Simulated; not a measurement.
# GaH₃: crystal structure

GaH₃ in the cubic space group Pm3̄m; a = 3.438 Å. Cell and atoms were relaxed with LDA.

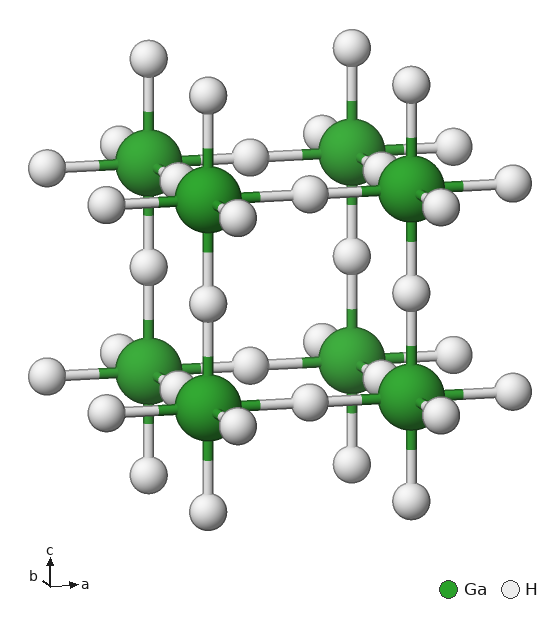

Atoms beyond the cell are drawn where they complete the neighbours of those inside.

## Questions

1. How many H atoms surround each Ga, and how are they arranged?
2. And seen from H: to which atoms is it bound?
3. Which formula do these two numbers give?

## Answers

1. Six H, at the corners of a regular octahedron, 1.72 Å away.
2. To two Ga.
3. Each Ga has 6 bonds to H and each H has 2 to Ga, so there are 6/2 = 3 H for each Ga: GaH₃.

This arrangement was built for the calculation; it isn't taken from a measured crystal.

The run (cell relaxation, LDA, GaH3, 4 atoms, k-mesh 10×10×10, cutoff 420 eV) took 1.3 s on 4 threads of Arm Neoverse V2, shared host.
